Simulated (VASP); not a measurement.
# Bands of Janus WSSe monolayer along high-symmetry lines

Janus WSSe monolayer; a = 3.215 Å in the plane. These bands were calculated in VASP with the PBE functional (a plane-wave cutoff of 350 eV and 12 × 12 × 1 k-points). Dots are the computed points. Zero is the top of the valence band.

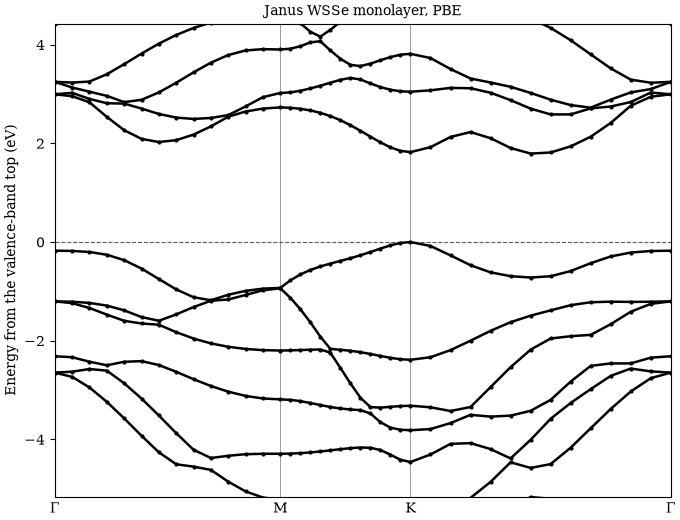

On the lines shown, the highest filled state is at K, the lowest empty one between K and Γ (about 46 % of the way from K). That makes an indirect gap of 1.79 eV. Vertical transitions start at 1.82 eV, at K. PBE as a rule gives too small a gap, so the measured one is probably larger. Spin–orbit coupling is left out.

| point | highest filled (eV) | lowest empty (eV) | difference (eV) |
| --- | --- | --- | --- |
| Γ | −0.18 | 2.99 | 3.17 |
| M | −0.93 | 2.73 | 3.66 |
| K | 0.00 | 1.82 | 1.82 |

Cost of the run (VASP, SCF and bands, PBE+D3(BJ), WSeS, 3 atoms, k-mesh 12×12×1, cutoff 350 eV): 9.8 s of wall time on 4 MPI ranks of Intel Xeon 6975P-C (Granite Rapids), shared host.
